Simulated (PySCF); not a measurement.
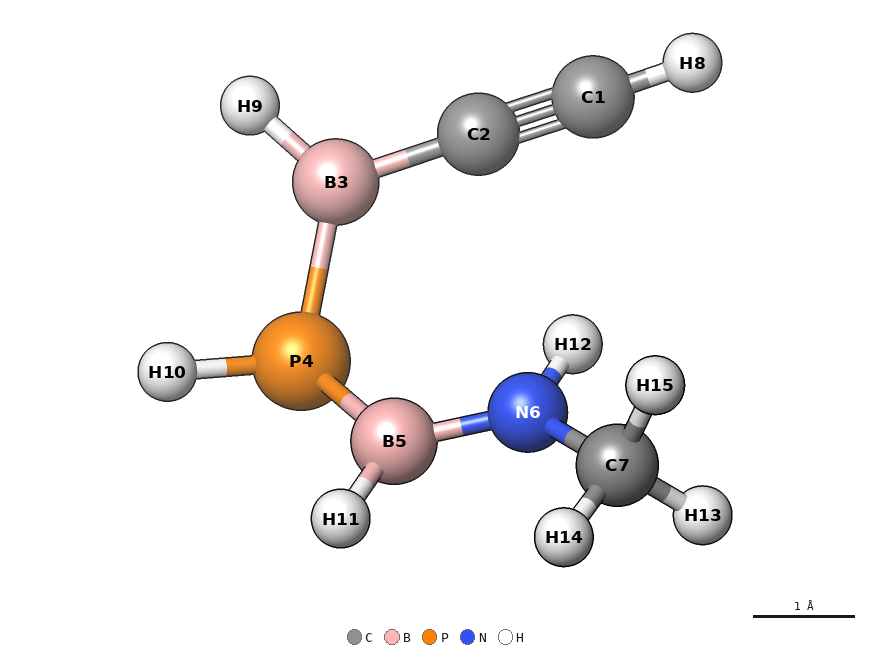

The computed structure is the end point of a GFN2-xTB optimisation. No frequency run is at hand to confirm it as a minimum.

Give the bond lengths.

```json
{"bond": "C1–C2", "length (Å)": "1.207", "order": "triple"}
{"bond": "C1–H8", "length (Å)": "1.052", "order": "single"}
{"bond": "C2–B3", "length (Å)": "1.507", "order": "single"}
{"bond": "B3–P4", "length (Å)": "1.829", "order": "single"}
{"bond": "B3–H9", "length (Å)": "1.173", "order": "single"}
{"bond": "P4–B5", "length (Å)": "1.876", "order": "single"}
{"bond": "P4–H10", "length (Å)": "1.380", "order": "single"}
{"bond": "B5–N6", "length (Å)": "1.379", "order": "single"}
{"bond": "B5–H11", "length (Å)": "1.172", "order": "single"}
{"bond": "N6–C7", "length (Å)": "1.444", "order": "single"}
{"bond": "N6–H12", "length (Å)": "1.013", "order": "single"}
{"bond": "C7–H13", "length (Å)": "1.094", "order": "single"}
{"bond": "C7–H14", "length (Å)": "1.088", "order": "single"}
{"bond": "C7–H15", "length (Å)": "1.094", "order": "single"}
```

The B3LYP/pcJ-1 indirect spin-spin coupling run behind this (15 atoms in its input) took 3.8 min of wall time on one thread of Intel Xeon at 2.5 GHz, with a peak memory of 1.1 GiB. The host was shared, so the time is rough.
